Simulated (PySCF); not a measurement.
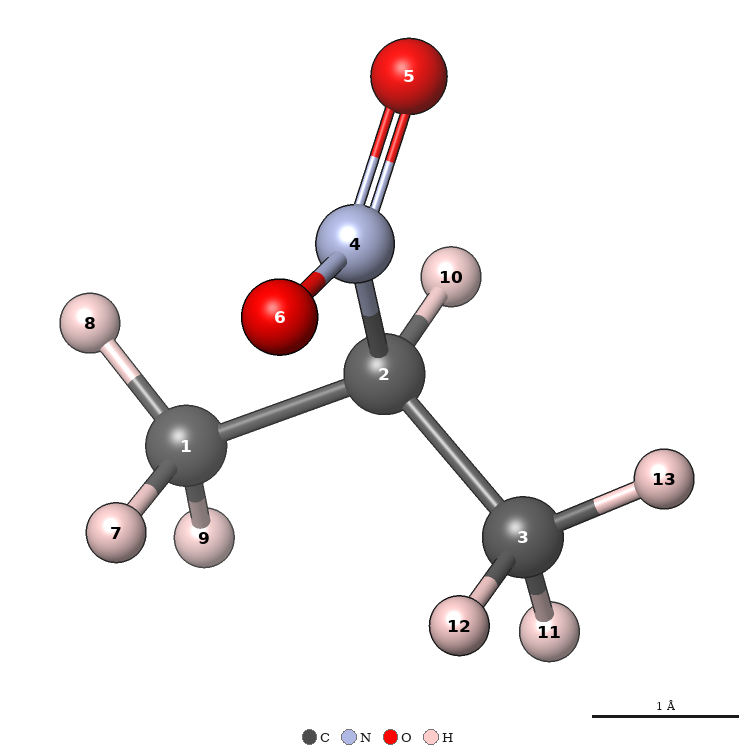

Orthographic view. Depth is shown by fading: the farther an atom, the more it takes the colour of the background. The geometry was computed by an optimisation with PBE0-D3(BJ)/def2-SVP. No frequency run is at hand to confirm it as a minimum.

Write a MOL file (V2000) with the atoms in numerical order, bonds sorted by atom number with the orders drawn, and coordinates in the frame of the picture: x right, y up, z towards the viewer, origin at the mean position.

```
C3H7NO2
                    3D

 13 12  0  0  0  0  0  0  0  0999 V2000
   -1.1900   -0.2100   -0.7200 C   0  0  0  0  0  0  0  0  0  0  0  0
    0.1700    0.2800   -0.2600 C   0  0  0  0  0  0  0  0  0  0  0  0
    1.1200   -0.8300    0.1300 C   0  0  0  0  0  0  0  0  0  0  0  0
   -0.0300    1.1800    0.9500 N   0  0  0  0  0  0  0  0  0  0  0  0
    0.3400    2.3200    0.8500 O   0  0  0  0  0  0  0  0  0  0  0  0
   -0.5500    0.6700    1.9200 O   0  0  0  0  0  0  0  0  0  0  0  0
   -1.6700   -0.8000    0.0700 H   0  0  0  0  0  0  0  0  0  0  0  0
   -1.8500    0.6300   -0.9800 H   0  0  0  0  0  0  0  0  0  0  0  0
   -1.0600   -0.8400   -1.6200 H   0  0  0  0  0  0  0  0  0  0  0  0
    0.6300    0.9500   -1.0000 H   0  0  0  0  0  0  0  0  0  0  0  0
    1.3000   -1.4800   -0.7400 H   0  0  0  0  0  0  0  0  0  0  0  0
    0.6800   -1.4400    0.9400 H   0  0  0  0  0  0  0  0  0  0  0  0
    2.0900   -0.4400    0.4700 H   0  0  0  0  0  0  0  0  0  0  0  0
  1  2  1  0
  1  7  1  0
  1  8  1  0
  1  9  1  0
  2  3  1  0
  2  4  1  0
  2 10  1  0
  3 11  1  0
  3 12  1  0
  3 13  1  0
  4  5  2  0
  4  6  1  0
M  CHG  2   4   1   6  -1
M  END
```

Time and hardware: the PBE0-D3(BJ)/def2-SVP geometry optimisation behind this (13 atoms in its input) took 43 s of wall time on one thread (processor not recorded).
